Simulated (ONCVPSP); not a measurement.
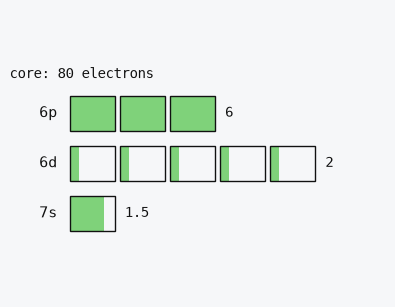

*The valence shells of the reference configuration: a box for each of the 2l + 1 orbitals, shaded by the share of the shell that is filled, with the electron count at the right.*

# Pseudopotential generation for Th

- system: thorium (Th, Z = 90), core [Xe] 4f14 5d10 6s2, reference valence 6p6 6d2 7s1.5 (an ion of charge +0.5), valence charge 10.
- method: ONCV potential, PBE, fully relativistic, made with ONCVPSP 4.0.1

### What the run reported

- outcome: ended with an error
- hardware: 1 CPU thread, shared host
- wall time: 0.56 s

### Diagnosis

The generator stopped with the message “ERROR pspot: first pseudo wave function has node, program will stop”. In words: the optimised pseudo-wave of the first projector has a node, so the radial equation cannot be inverted for a potential. It was at work on the s channel when it stopped.

### The input
```
# ATOM AND REFERENCE CONFIGURATION
# atsym  z   nc   nv     iexc    psfile
  Th 90.00   14    3        4      upf
#
#   n    l    f
    1    0    2.00
    2    0    2.00
    2    1    6.00
    3    0    2.00
    3    1    6.00
    3    2   10.00
    4    0    2.00
    4    1    6.00
    4    2   10.00
    4    3   14.00
    5    0    2.00
    5    1    6.00
    5    2   10.00
    6    0    2.00
    6    1    6.00
    6    2    2.00
    7    0    1.50
#
# PSEUDOPOTENTIAL AND OPTIMIZATION
# lmax
    3
#
#   l,   rc,      ep,       ncon, nbas, qcut
    0    3.00    0.00    4    8    2.60
    1    1.75    0.00    4    7    4.40
    2    4.00    0.00    3    8    4.60
    3    3.80    0.45    4    8    3.30
#
# LOCAL POTENTIAL
# lloc, lpopt,  rc(5),   dvloc0
    4    4    1.70    0.00
#
# VANDERBILT-KLEINMAN-BYLANDER PROJECTORs
# l, nproj, debl
    0    1    3.00
    1    1    0.40
    2    1    1.90
    3    2    2.00
#
# MODEL CORE CHARGE
# icmod, fcfact, rcfact
    0    0.00    0.00
#
# LOG DERIVATIVE ANALYSIS
# epsh1, epsh2, depsh
   -2.00    5.00    0.02
#
# OUTPUT GRID
# rlmax, drl
    6.00    0.01
#
# TEST CONFIGURATIONS
# ncnf
    4
# nvcnf
#   n    l    f
    3
    6    1    6.00
    6    2    2.00
    7    0    2.00
#
    3
    6    1    6.00
    6    2    2.00
    7    0    1.00
#
    3
    6    1    6.00
    6    2    2.00
    7    0    0.00
#
    4
    6    1    6.00
    6    2    1.00
    7    0    2.00
    5    3    1.00
#
```

Run as:
```bash
oncvpspr.x < Th.dat > Th.out
```

### Log (extracts)
```
ONCVPSP  (Optimized Norm-Conservinng Vanderbilt PSeudopotential)
relativistic version 4.0.1

#   n    l    f        energy (Ha)
    1    0    2.00    -4.0358028D+03
    2    0    2.00    -7.4760069D+02
    2    1    6.00    -5.9396357D+02    -7.2019349D+02
    3    0    2.00    -1.8739978D+02
    3    1    6.00    -1.4607962D+02    -1.7499280D+02
    3    2   10.00    -1.2042118D+02    -1.2635028D+02
    4    0    2.00    -4.7184793D+01
    4    1    6.00    -3.4190126D+01    -4.1641504D+01
    4    2   10.00    -2.3959464D+01    -2.5336755D+01
    4    3   14.00    -1.1997352D+01    -1.2348451D+01
    5    0    2.00    -1.0466257D+01
    5    1    6.00    -6.6529328D+00    -8.3593373D+00
    5    2   10.00    -3.3265534D+00    -3.5776254D+00
    6    0    2.00    -1.7826309D+00
    6    1    6.00    -8.8874598D-01    -1.1765540D+00
    6    2    2.00    -2.0372738D-01    -2.2414391D-01
    7    0    1.50    -2.5237071D-01

Reference configufation results
  iterations    25
  all-electron total energy (Ha)   -2.65364190D+04

Begin loop to  construct optimized pseudo wave functions
and semi-local pseudopoentials for all angular momenta

Calculating optimized projector #   1

 for l=   0

    Fraction of norm inside rc  0.229483
    Optimizing pswf for qcut=   2.60 a_B^-1,  ecut=   3.39 Ha
    Residual kinetic energy error=  1.10D-04 Ha
 ERROR pspot:  first pseudo wave function has node,          program will stop
 ERROR pspot: try changing psp parameters for this l
```

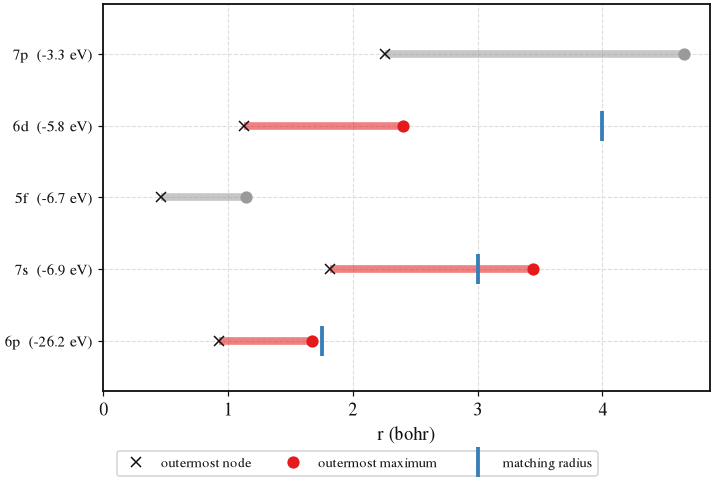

*Outer shells of the all-electron reference atom: each bar runs from the outermost node (or the nucleus) to the outermost maximum of u(r); the tick is the radius chosen for the pseudo-wave. Shells without a tick have no pseudo-wave of their own. Levels, nodes and maxima are from ld1.x, scalar-relativistic.*

- Radii against the shells: 6p: 1.75 bohr, outside the maximum; 7s: 3.00 bohr, between node and maximum; 6d: 4.00 bohr, outside the maximum.
